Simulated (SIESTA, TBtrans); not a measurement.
# Transport through 1 layer of Ti in Al(111), on the host's in-plane sites (partly relaxed at zero bias, lead layers held), first of a series, part 2 of 3

How does the conductance change along a series of junctions, the first being 1 layer of Ti in Al(111), on the host's in-plane sites (partly relaxed at zero bias, lead layers held)? The current runs along the third cell vector; the first and last atoms are layers of the leads.

SIESTA 5.4.2 and TBtrans 5.4.2; PBE, numerical atomic orbitals (DZP), PseudoDojo norm-conserving files converted to PSML; Green functions with half-infinite leads (the session's first sound run).

So far. Step 2 (Relaxation with the leads held): The path lists 5 of the run's 6 geometries; the energy of the last one is missing from the table. From the first geometry to the last the energy changes by -0.0416 eV. Step 3 (Bulk run of the lead): SIESTA lists orbital radii in bohr. The longest on the lead's atoms, 7.97 bohr, is 4.22 Å, so two such orbitals overlap up to 8.43 Å; the nearest atoms of layers two apart are 9.47 Å apart.

### Step 4. Self-consistent junction, 0 V, case layers 1

This step: PBE, numerical atomic orbitals (DZP), PseudoDojo norm-conserving files converted to PSML; periodic run of the junction (SIESTA 5.4.2).

System of this step: 1 layer of Ti in Al(111), on the host's in-plane sites as built, then relaxed. The cell holds 15 atoms: 14 Al and 1 Ti. Its edges and angles: a = 2.857 Å, b = 2.857 Å, c = 35.111 Å, α = 90.0°, β = 90.0°, γ = 60.0°. Regions: left electrode layer, 3 atoms (3 Al); scattering region, 9 atoms (8 Al and 1 Ti); right electrode layer, 3 atoms (3 Al). The structure's axis is c.

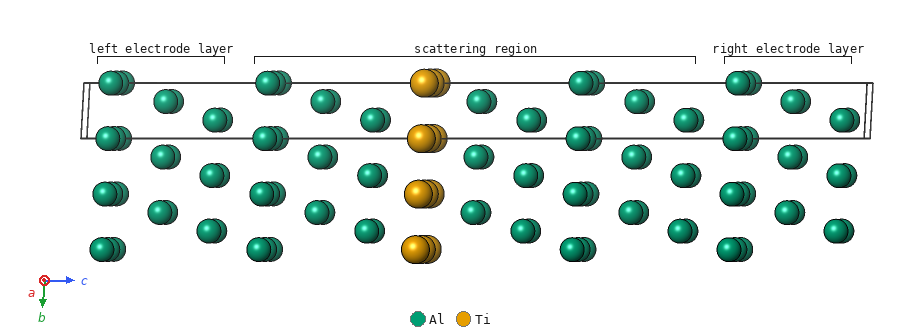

The cell of this step (aluminium teal, titanium orange). 2×3×1 cells are drawn. Some periodic images of atoms are drawn too.

The junction runs as a periodic cell, and its Hamiltonian is saved for the transmission.

File DEV.fdf:

```
SystemLabel DEV
NumberOfAtoms 15
NumberOfSpecies 2
%block ChemicalSpeciesLabel
  1 13 Al
  2 22 Ti
%endblock ChemicalSpeciesLabel
LatticeConstant 1.0 Ang
%block LatticeVectors
  2.856711 0.000000 0.000000
  1.428356 2.473985 0.000000
  0.000000 0.000000 35.110783
%endblock LatticeVectors
AtomicCoordinatesFormat Ang
%block AtomicCoordinatesAndAtomicSpecies
  0.000000 0.000000 1.166248 1
  1.428356 0.824662 3.498743 1
  2.856711 1.649323 5.831238 1
  -0.000000 -0.000000 8.200255 1
  1.428357 0.824662 10.542386 1
  2.856717 1.649326 12.906207 1
  0.000000 -0.000000 15.222860 2
  1.428350 0.824659 17.539526 1
  2.856710 1.649323 19.905195 1
  0.000000 0.000000 22.249474 1
  1.428356 0.824662 24.615839 1
  2.856711 1.649323 26.952371 1
  0.000000 0.000000 29.279545 1
  1.428356 0.824662 31.612040 1
  2.856711 1.649323 33.944535 1
%endblock AtomicCoordinatesAndAtomicSpecies
XC.Functional GGA
XC.Authors PBE
PAO.BasisSize DZP
PAO.EnergyShift 0.01 Ry
PAO.SplitNorm 0.15
Mesh.Cutoff 300 Ry
ElectronicTemperature 300 K
Spin non-polarized
MaxSCFIterations 200
SCF.MustConverge true
SCF.DM.Tolerance 0.0001
SCF.H.Tolerance 0.001 eV
SCF.Mixer.Method Pulay
SCF.Mixer.Weight 0.05
SCF.Mixer.History 10
WriteMullikenPop 1
%block kgrid.MonkhorstPack
  10 0 0 0.0
  0 10 0 0.0
  0 0 2 0.0
%endblock kgrid.MonkhorstPack
%block TS.Elecs
  Left
  Right
%endblock TS.Elecs
%block TS.Elec.Left
  HS ELEC.TSHS
  DM-init bulk
  chemical-potential Left
  semi-inf-direction -A3
  electrode-position 1
  bulk true
  Eta 0.0001 eV
  Out-of-core true
  tbt.Out-of-core false
%endblock TS.Elec.Left
%block TS.Elec.Right
  HS ELEC.TSHS
  DM-init bulk
  chemical-potential Right
  semi-inf-direction +A3
  electrode-position end -1
  bulk true
  Eta 0.0001 eV
  Out-of-core true
  tbt.Out-of-core false
%endblock TS.Elec.Right
%block TS.ChemPots
  Left
  Right
%endblock TS.ChemPots
%block TS.ChemPot.Left
  mu V/2
  contour.eq
    begin
      C-Left
      T-Left
    end
%endblock TS.ChemPot.Left
%block TS.Contour.C-Left
  part circle
  from -80.0 eV + V/2 to -10 kT + V/2
  points 40
  method g-legendre
%endblock TS.Contour.C-Left
%block TS.Contour.T-Left
  part tail
  from prev to inf
  points 10
  method g-fermi
%endblock TS.Contour.T-Left
%block TS.ChemPot.Right
  mu -V/2
  contour.eq
    begin
      C-Right
      T-Right
    end
%endblock TS.ChemPot.Right
%block TS.Contour.C-Right
  part circle
  from -80.0 eV - V/2 to -10 kT - V/2
  points 40
  method g-legendre
%endblock TS.Contour.C-Right
%block TS.Contour.T-Right
  part tail
  from prev to inf
  points 10
  method g-fermi
%endblock TS.Contour.T-Right
TS.Elecs.Neglect.Principal true
TS.Contours.Eq.Pole 2.5 eV
%block TS.Contours.nEq
  neq
%endblock TS.Contours.nEq
%block TS.Contour.nEq.neq
  part line
  from -|V|/2 - 5 kT to |V|/2 + 5 kT
  delta 0.02 eV
  method mid-rule
%endblock TS.Contour.nEq.neq
Diag.ParallelOverK true
SaveElectrostaticPotential true
DM.UseSaveDM true
SolutionMethod diagon
TS.HS.Save true
```

Launch:

```sh
> OMP_NUM_THREADS=1 mpirun -n 4 siesta DEV.fdf > s0.scf0.out
```

Output:

```text
[set-up: chosen lines alone; mixer, timer, moment and ruler lines and repeats of a warning are left out throughout]
                           *  WELCOME TO SIESTA  *
reinit: Reading from file DEV.fdf
reinit: System Label: DEV
Semicore shell(s) with  8 electrons included in the valence for Ti
# WARNING: This information might be incomplete!
siesta: System type = bulk
initatomlists: Number of atoms, orbitals, and projectors:     15   201   270
redata: Spin configuration                          = none
redata: Mesh Cutoff                                 =   300.0000 Ry
redata: Max. number of SCF Iter                     =      200
Total number of electrons:    54.000000
siesta: k-grid: Number of k-points = 116
Attempting to read DM from file... Failed...
InitMesh: MESH = 30 x 30 x 384 = 345600
InitMesh: Mesh cutoff (required, used) =   300.000   330.585 Ry
[...]
iscf     Eharris(eV)        E_KS(eV)     FreeEng(eV)     dDmax    Ef(eV) dHmax(eV)
   scf:    1    -2431.423909    -2490.225746    -2490.242885  1.759023 -4.592015 25.383133
   scf:    2    -1381.185453    -2150.200870    -2150.220003  0.412890 -4.545615207.035391
   scf:    3    -2493.647758    -2495.364463    -2495.382037  0.330917 -4.585188  5.635126
   scf:    4    -2495.078793    -2495.495956    -2495.512095  0.034617 -4.602941  6.907638
   scf:    5    -2496.376198    -2496.220648    -2496.238756  0.059342 -4.631266  3.435865
   scf:    6    -2496.301553    -2496.283904    -2496.302236  0.008726 -4.635349  3.730759
   scf:    7    -2496.189142    -2496.404888    -2496.422468  0.054758 -4.659953  4.319766
   scf:    8    -2496.573586    -2496.582193    -2496.600636  0.025527 -4.666345  1.294730
   scf:    9    -2496.426975    -2496.533258    -2496.552133  0.020863 -4.673972  3.429164
   scf:   10    -2496.612438    -2496.624518    -2496.642999  0.012592 -4.680620  0.463156
   scf:   11    -2496.045448    -2496.426813    -2496.444816  0.007994 -4.679459  4.332769
   scf:   12    -2496.528095    -2496.619623    -2496.638306  0.009027 -4.681800  1.391016
   scf:   13    -2496.630027    -2496.631991    -2496.650560  0.003865 -4.686243  0.127820
   scf:   14    -2496.632271    -2496.632255    -2496.650848  0.000929 -4.686501  0.074984
   scf:   15    -2496.632939    -2496.632676    -2496.651270  0.002359 -4.688980  0.081797
   scf:   16    -2496.632853    -2496.632801    -2496.651406  0.000799 -4.689504  0.035388
   scf:   17    -2496.632994    -2496.632905    -2496.651505  0.000983 -4.690318  0.011801
   scf:   18    -2496.632949    -2496.632927    -2496.651525  0.000260 -4.690547  0.010997
   scf:   19    -2496.632987    -2496.632958    -2496.651552  0.000422 -4.690918  0.010922
   scf:   20    -2496.633029    -2496.632995    -2496.651584  0.000729 -4.691611  0.007026
   scf:   21    -2496.633014    -2496.633005    -2496.651591  0.000267 -4.691836  0.004276
   scf:   22    -2496.633023    -2496.633014    -2496.651600  0.000375 -4.692271  0.004472
   scf:   23    -2496.633015    -2496.633015    -2496.651601  0.000144 -4.692382  0.005215
   scf:   24    -2496.633018    -2496.633017    -2496.651604  0.000318 -4.692739  0.002105
   scf:   25    -2496.633016    -2496.633017    -2496.651604  0.000029 -4.692768  0.001014
   scf:   26    -2496.633016    -2496.633016    -2496.651604  0.000033 -4.692798  0.002027
   scf:   27    -2496.633014    -2496.633015    -2496.651604  0.000052 -4.692823  0.000698
SCF Convergence by DM+H criterion
max |DM_out - DM_in|         :     0.0000517005
max |H_out - H_in|      (eV) :     0.0006984045
SCF cycle converged after 27 iterations
[...]
siesta: E_KS(eV) =            -2496.6330
[...]
Max    0.123497    constrained
[...]
siesta: Final energy (eV):
siesta:  Band Struct. =    -759.740424
siesta:       Kinetic =     964.466389
siesta:       Hartree =    3101.067075
siesta:         Edftu =       0.000000
siesta:       Eso     =       0.000000
siesta:    Ext. field =       0.000000
siesta:         Exch. =    -572.937266
siesta:         Corr. =     -77.097098
siesta:     Bulk bias =       0.000000
siesta:   Exch.-corr. =    -650.034363
siesta:  Ion-electron =   -7247.976512
siesta:       Ion-ion =    1335.844396
siesta:       Ekinion =       0.000000
siesta: D3 dispersion =       0.000000
siesta:         Total =   -2496.633015
siesta:         Fermi =      -4.692823
siesta: Atomic forces (eV/Ang):
siesta:      1    0.000000   -0.000000    0.001740
siesta:      2   -0.000001   -0.000001   -0.007580
siesta:      3    0.000001    0.000001    0.035584
siesta:      4    0.000001    0.000000    0.009303
siesta:      5    0.000002    0.000002    0.077721
siesta:      6   -0.000000   -0.000000    0.123497
siesta:      7    0.000000    0.000000    0.000418
siesta:      8    0.000000    0.000000   -0.118109
siesta:      9   -0.000002   -0.000002   -0.077474
siesta:     10   -0.000001   -0.000000   -0.021441
siesta:     11   -0.000001   -0.000001   -0.017562
siesta:     12    0.000001    0.000001   -0.017028
siesta:     13   -0.000000    0.000000    0.012364
siesta:     14    0.000000   -0.000000    0.012058
siesta:     15   -0.000000    0.000000   -0.013089
siesta: ----------------------------------------
siesta:    Tot    0.000000   -0.000000    0.000404
[...]
WARNING: BASIS_ENTHALPY and BASIS_HARRIS_ENTHALPY files are deprecated. They will be removed in future releases.
[...]
Mulliken Atomic Populations:
Atom #   charge [q] valence [e]  Species
     1     0.000709    2.999291  Al
     2     0.004696    2.995304  Al
     3    -0.003149    3.003149  Al
     4     0.003136    2.996864  Al
     5    -0.008126    3.008126  Al
     6    -0.132325    3.132325  Al
     7     0.270290   11.729710  Ti
     8    -0.132253    3.132253  Al
     9    -0.008762    3.008762  Al
    10     0.003628    2.996372  Al
    11    -0.003607    3.003607  Al
    12     0.004653    2.995347  Al
    13     0.001728    2.998272  Al
    14    -0.000477    3.000477  Al
    15    -0.000141    3.000141  Al
--------------------
 Total     0.000000
[...]
Job completed
Job completed
```

Elapsed: 98 s, on 4 MPI ranks of Arm Neoverse V2, shared host; peak memory 1.2 GiB.

This step gave:

| Quantity | Value |
| --- | --- |
| free energy | -2496.6516 eV |
| Fermi energy | -4.693 eV |
| orbitals | 201 |
| lead step | 0.01687 eV |

This run is periodic; the leads' self-energies come in only at the next step. Counted from each run's Fermi level, the end layer's on-site energies lie 0.017 eV from those of the bulk electrode, a small step on average.

### Step 5. Transmission at zero bias, 15 atoms, case layers 1

This step: PBE, numerical atomic orbitals (DZP), PseudoDojo norm-conserving files converted to PSML; Hamiltonian of the periodic cell between leads' self-energies (TBtrans 5.4.2).

With the Hamiltonian fixed, the transmission follows on an energy grid along the real axis; no further self-consistency is needed.

File TBT.fdf:

```
TS.Voltage 0 eV
TBT.HS DEV.TSHS
%block TBT.k
  18 0 0 0.0
  0 18 0 0.0
  0 0 1 0.0
%endblock TBT.k
%block TBT.Contour.line
  from -1.02 eV to 1.02 eV
  delta 0.04 eV
  method mid-rule
%endblock TBT.Contour.line
TBT.T.Bulk true
TBT.DOS.Gf true
TBT.T.Eig 0
TBT.Elecs.Eta 0.0001 eV
%include DEV.fdf
```

Launch:

```sh
> OMP_NUM_THREADS=1 mpirun -n 4 tbtrans TBT.fdf > s0.tbt0.out
```

Output:

```text
[set-up: chosen lines alone; mixer, timer, moment and ruler lines and repeats of a warning are left out throughout]
                           *  WELCOME TO TBtrans  *
reinit: Reading from file TBT.fdf
reinit: System Label: DEV
tbt: Number of transport k-points = 164
tbt: Electronic temperature (reference)             =  300.0000 K
tbt: No applied bias
tbt:           >> Electrodes <<
tbt: >> Left
tbt:   Chemical shift                               =    0.000000 eV
tbt:   Electronic temperature                       =  300.000000 K
tbt:   Electrode self-energy imaginary Eta          =  0.1000E-03 eV
tbt: >> Right
tbt:   Chemical shift                               =    0.000000 eV
tbt:   Electronic temperature                       =  300.000000 K
tbt:   Electrode self-energy imaginary Eta          =  0.1000E-03 eV
ts:              >> TBtrans contour <<
 Left principal cell is extending out with 384 elements:
    Atom 3 connects with atom 1
    Orbital 37 connects with orbital 11
    Hamiltonian value: |H(37,6368)|@R=2 =  0.108E-06 eV
    Overlap          :  S(37,6368)|@R=2 =   0.00
 Right principal cell is extending out with 384 elements:
    Atom 1 connects with atom 3
    Orbital 11 connects with orbital 37
    Hamiltonian value: |H(11,9826)|@R=-2 =  0.108E-06 eV
    Overlap          :  S(11,9826)|@R=-2 =   0.00
Region (9): [A]-device
  [ 4 -- 12 ]
  [ 1 -- 3 ]
  [ 4 -- 7 ]
  [ 13 -- 15 ]
  [ 9 -- 12 ]
Region (3): [TRI] device region
tbt: [memory] sum of electrode and sparse: 10.645 MB
tbt: Estimated file size of DEV.TBT.nc: 6.519 MB
[...]
Currents (ensure entire Fermi function window):
Left -> Right, V [V] / I [A]:  0.00000     V /  0.00000     A
Left -> Right, V [V] / P [W]:  0.00000     V /  0.00000     W
```

Run time: 24 s. Hardware: 4 MPI ranks; peak memory 0.2 GiB.

Numbers from this step:

```
transmission at the Fermi level : 0.4186
open channels of the lead       : 1.299
conductance                     : 0.4268 G₀
conductance per area            : 4.68e14 S/m²
```

One spin. Transmission against energy, zero at the Fermi level:

| energy (eV) | transmission |
| --- | --- |
| -1.000 | 0.717 |
| -0.840 | 0.601 |
| -0.680 | 0.579 |
| -0.520 | 0.533 |
| -0.400 | 0.471 |
| -0.240 | 0.440 |
| -0.120 | 0.454 |
| -0.080 | 0.446 |
| 0.000 | 0.419 |
| 0.080 | 0.432 |
| 0.160 | 0.463 |
| 0.240 | 0.436 |
| 0.400 | 0.488 |
| 0.520 | 0.464 |
| 0.680 | 0.533 |
| 0.840 | 0.541 |
| 1.000 | 0.595 |

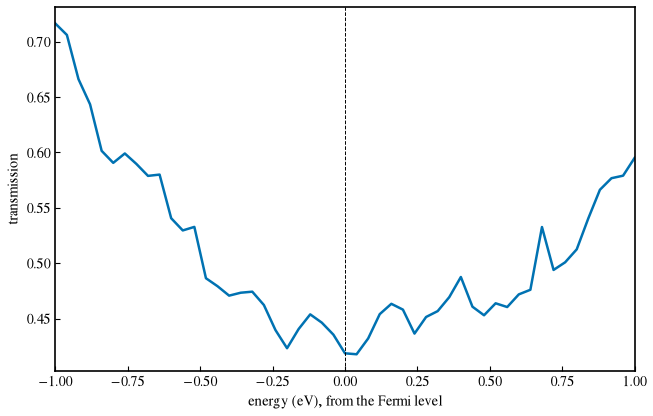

Transmission, plotted against energy.

At the mean Fermi level; k in fractions of b1, b2. Transmission by k, the first 40 of 164 rows:

```csv
k1,k2,weight,t
-0.4444,6.92e-18,0.006173,0.2498
-0.3889,-4.27e-18,0.006173,0.4395
-0.3333,5.19e-18,0.006173,0.1808
-0.2778,-6.00e-18,0.006173,0.5807
-0.2222,3.46e-18,0.006173,0.3029
-0.1667,2.59e-18,0.006173,0.07361
-0.1111,1.73e-18,0.006173,0.01449
-0.05556,8.65e-19,0.006173,0.00599
0,0,0.003086,0.003579
0.5,-1.21e-17,0.003086,0.7195
-0.4444,0.05556,0.006173,0.7122
-0.3889,0.05556,0.006173,0.4202
-0.3333,0.05556,0.006173,0.3223
-0.2778,0.05556,0.006173,0.7241
-0.2222,0.05556,0.006173,0.5138
-0.1667,0.05556,0.006173,0.2101
-0.1111,0.05556,0.006173,0.05817
-0.05556,0.05556,0.006173,0.01224
0,0.05556,0.006173,0.00599
0.05556,0.05556,0.006173,0.00599
0.1111,0.05556,0.006173,0.01224
0.1667,0.05556,0.006173,0.05787
0.2222,0.05556,0.006173,0.2101
0.2778,0.05556,0.006173,0.5139
0.3333,0.05556,0.006173,0.724
0.3889,0.05556,0.006173,0.3223
0.4444,0.05556,0.006173,0.4202
0.5,0.05556,0.006173,0.7122
-0.4444,0.1111,0.006173,0.5721
-0.3889,0.1111,0.006173,0.5559
-0.3333,0.1111,0.006173,0.301
-0.2778,0.1111,0.006173,0.2233
-0.2222,0.1111,0.006173,0.94
-0.1667,0.1111,0.006173,0.6381
-0.1111,0.1111,0.006173,0.1578
-0.05556,0.1111,0.006173,0.05786
0,0.1111,0.006173,0.01447
0.05556,0.1111,0.006173,0.01224
0.1111,0.1111,0.006173,0.01449
0.1667,0.1111,0.006173,0.05818
```

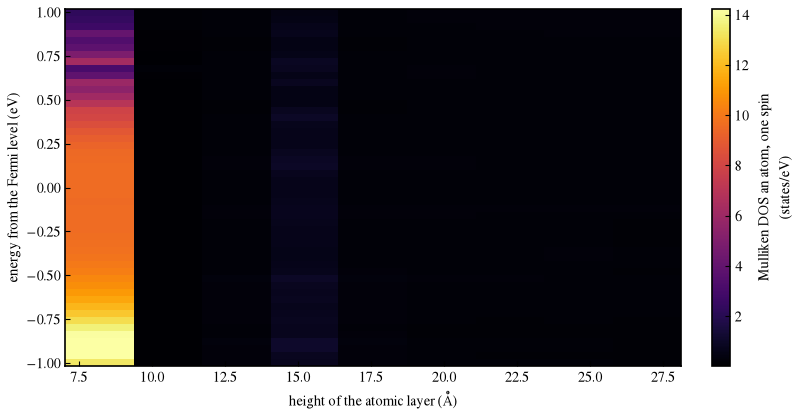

Mulliken DOS an atom, one spin over height of the atomic layer and energy from the Fermi level.

One spin. The open channels of the lead by energy, zero at the Fermi level:

```csv
energy (eV),open channels of the lead
-1.000,1.24
-0.800,1.24
-0.600,1.24
-0.400,1.28
-0.200,1.26
0.000,1.30
0.200,1.43
0.400,1.45
0.600,1.48
0.800,1.48
1.000,1.54
```

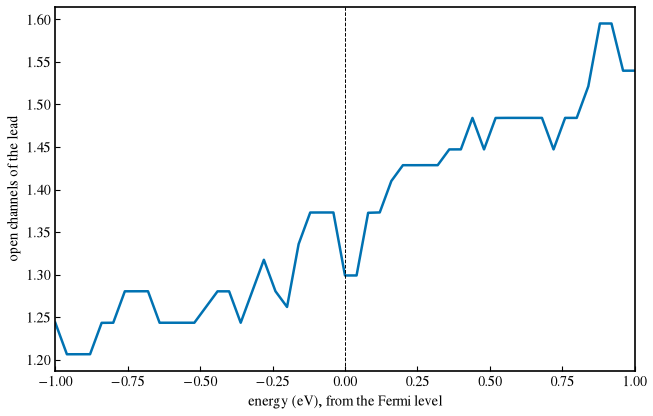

Open channels of the lead against energy.

One spin; device region. The density of states, device by energy, zero at the Fermi level; read off at these points:

```
energy (eV)  density of states, device (states/eV)
     -1.000                                   14.9
     -0.920                                   16.7
     -0.840                                   15.7
     -0.680                                   13.5
     -0.520                                   12.8
     -0.400                                   11.5
     -0.240                                   11.3
     -0.080                                   11.3
      0.000                                   11.2
      0.080                                   11.4
      0.240                                   11.0
      0.400                                   10.1
      0.520                                   7.78
      0.680                                   5.43
      0.720                                   8.23
      0.840                                   5.13
      1.000                                   4.17
```

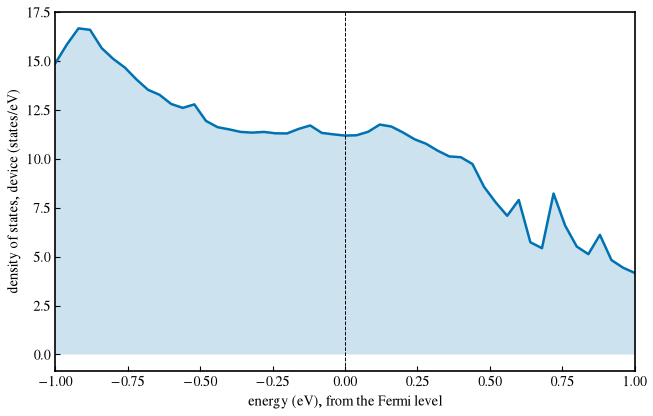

Density of states, device, plotted against energy.

The conductance is 0.427 G0. The layers next to the electrodes carry up to 177 times the density of states of their neighbours, as a mean over the energy window, which a clean join to the bulk electrodes would not give, so these densities of states aren't the junction's own. In two junctions of this kind that were run again with their own Hamiltonian in the electrode layers, the excess vanished and the conductance moved by 4 and 5 % (one of them with a smaller broadening too); single k-points can move more. By hand: With G0 = 2e²/h = 77.48 µS, G = 0.427 × 77.48 µS = 33.1 µS, a resistance of 30.2 kΩ a cell. Per area that is a resistance of 0.00214 Ω µm², or 1.45 fΩ m² once the contact resistance of the lead's 1.330 channels (thermal mean) is taken off.

### Step 6. Self-consistent junction, 0 V, case layers 2

This step: PBE, numerical atomic orbitals (DZP), PseudoDojo norm-conserving files converted to PSML; periodic run of the junction (SIESTA 5.4.2).

System of this step: 2 layers of Ti in Al(111), on the host's in-plane sites as built, then relaxed. The cell holds 15 atoms: 13 Al and 2 Ti. Its edges and angles: a = 2.857 Å, b = 2.857 Å, c = 35.234 Å, α = 90.0°, β = 90.0°, γ = 60.0°. Regions: left electrode layer, 3 atoms (3 Al); scattering region, 9 atoms (7 Al and 2 Ti); right electrode layer, 3 atoms (3 Al). The structure's axis is c.

Changed here: layers 2.

DEV.fdf: that of step 4 with these lines changed.

```diff
@@ -11,3 +11,3 @@
   1.428356 2.473985 0.000000
-  0.000000 0.000000 35.110783
+  0.000000 0.000000 35.234139
 %endblock LatticeVectors
@@ -18,14 +18,14 @@
   2.856711 1.649323 5.831238 1
-  -0.000000 -0.000000 8.200255 1
-  1.428357 0.824662 10.542386 1
-  2.856717 1.649326 12.906207 1
-  0.000000 -0.000000 15.222860 2
-  1.428350 0.824659 17.539526 1
-  2.856710 1.649323 19.905195 1
-  0.000000 0.000000 22.249474 1
-  1.428356 0.824662 24.615839 1
-  2.856711 1.649323 26.952371 1
-  0.000000 0.000000 29.279545 1
-  1.428356 0.824662 31.612040 1
-  2.856711 1.649323 33.944535 1
+  -0.000000 -0.000000 8.199231 1
+  1.428355 0.824662 10.563165 1
+  2.856716 1.649326 12.925380 1
+  -0.000006 -0.000004 15.273167 2
+  1.428362 0.824665 17.627878 2
+  2.856708 1.649321 19.977359 1
+  0.000001 0.000000 22.338668 1
+  1.428356 0.824662 24.707860 1
+  2.856711 1.649323 27.070670 1
+  0.000000 0.000000 29.402901 1
+  1.428356 0.824662 31.735397 1
+  2.856711 1.649323 34.067892 1
 %endblock AtomicCoordinatesAndAtomicSpecies
```

Launch:

```sh
> OMP_NUM_THREADS=1 mpirun -n 4 siesta DEV.fdf > s1.scf0.out
```

Output:

```text
[...]
initatomlists: Number of atoms, orbitals, and projectors:     15   207   270
siesta: k-grid: Number of k-points = 116
Attempting to read DM from file... Failed...
InitMesh: MESH = 30 x 30 x 384 = 345600
[...]
iscf     Eharris(eV)        E_KS(eV)     FreeEng(eV)     dDmax    Ef(eV) dHmax(eV)
[...]
scf:   21    -4048.057729    -4048.057714    -4048.076927  0.000337 -4.764489  0.006435
   scf:   22    -4048.057725    -4048.057720    -4048.076932  0.000278 -4.764675  0.003245
   scf:   23    -4048.057722    -4048.057721    -4048.076934  0.000140 -4.764783  0.001278
   scf:   24    -4048.057723    -4048.057722    -4048.076934  0.000040 -4.764817  0.000829
[...]
SCF Convergence by DM+H criterion
max |DM_out - DM_in|         :     0.0000398652
max |H_out - H_in|      (eV) :     0.0008285832
SCF cycle converged after 24 iterations
siesta:         Total =   -4048.057722
siesta:         Fermi =      -4.764817
Job completed
```

Run time: 86 s. Hardware: 4 MPI ranks; peak memory 1.2 GiB.

This step gave:

```yaml
free_energy: -4048.0769 eV
fermi_energy: -4.765 eV
orbitals: 207
lead_step: 0.003848 eV
```

Counted from each run's Fermi level, the end layer's on-site energies lie 0.0038 eV from those of the bulk electrode, a small step on average.

[end of part 2 of 3]

[Logs are printed without paths, hosts, clocks, repeated set-up lines and the standing remarks that a program may print on its own settings, such as how far it seeks lower states.]

[Hosts, paths, dates, database ids (printed as entryN), source tags and the programs' standing remarks are cut or masked in the printed files.]

[The hand estimate by Mott's formula is printed only where it lies within 25 % of the full integral.]
